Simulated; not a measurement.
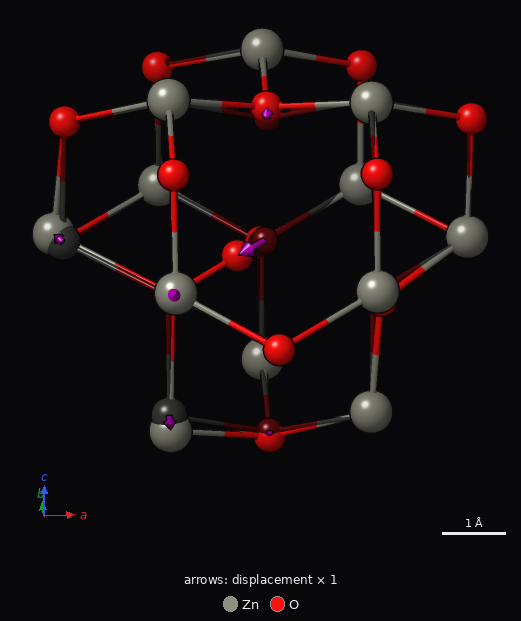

A relaxation of a defect cell of composition Zn47O49 (cell charge +1). The starting structure is drawn faded, the final one solid; purple arrows show the displacements, at their true length.

Style: ball-and-stick. Shown: the atoms within 4.2 Å of the atom that moves most (axes of the cell of the calculation (origin shifted)), from a free direction.

Level of theory: DFT, PBEsol, PAW, plane waves. Settings: plane-wave cutoff 420 eV; k-point mesh 1 × 1 × 1; mesh shifted by (0.25, 0.25, 0.25); collinear spin; atoms relaxed in a fixed cell; force threshold 0.03 eV/Å; at most 80 steps.

Question: Which element moves most?

Answer: Oxygen: up to 0.55 Å, against 0.26 Å for zinc.

Question: What did the optimiser do to the structure, and how much energy did it gain?

Answer: The largest move is that of an O atom, 0.55 Å along [−3 −2 −1]. By element the largest moves are O 0.55 Å, Zn 0.26 Å. The lattice vectors keep their values. Some distances before and after: O–O 1.945 → 1.306 Å, O–Zn 1.941 → 2.225 Å, O–Zn 2.019 → 2.272 Å, O–Zn 1.981 → 2.229 Å. New bonds form, among them: O–O (1.95 → 1.31 Å). Bond angles that change, for instance: Zn–O–Zn 109.5° → 116.4°, Zn–O–Zn 109.0° → 115.5°, Zn–O–Zn 111.4° → 116.3°. The energy falls by 1.966 eV per cell of the calculation in 8 geometry steps. Largest force component: 1.2 eV/Å at the start, 0.028 eV/Å at the end. The program noted that the starting moments weren't kept.

Limits of the set-up: the cell is charged, on a uniform background, and energies carry no finite-size correction.

The PBEsol relaxation behind this (96 atoms in its input) needed 14 s (wall time) on one NVIDIA GB200 GPU, with 8 threads of Arm Neoverse V2. The command was `dft run in.yaml --threads 8 --pin off --max-ram 118750MiB --runs-dir r --events-out ev --progress --plain --backend cuda --devices 0, --max-vram 170GiB`. The host was shared with other jobs. The program was a development build.
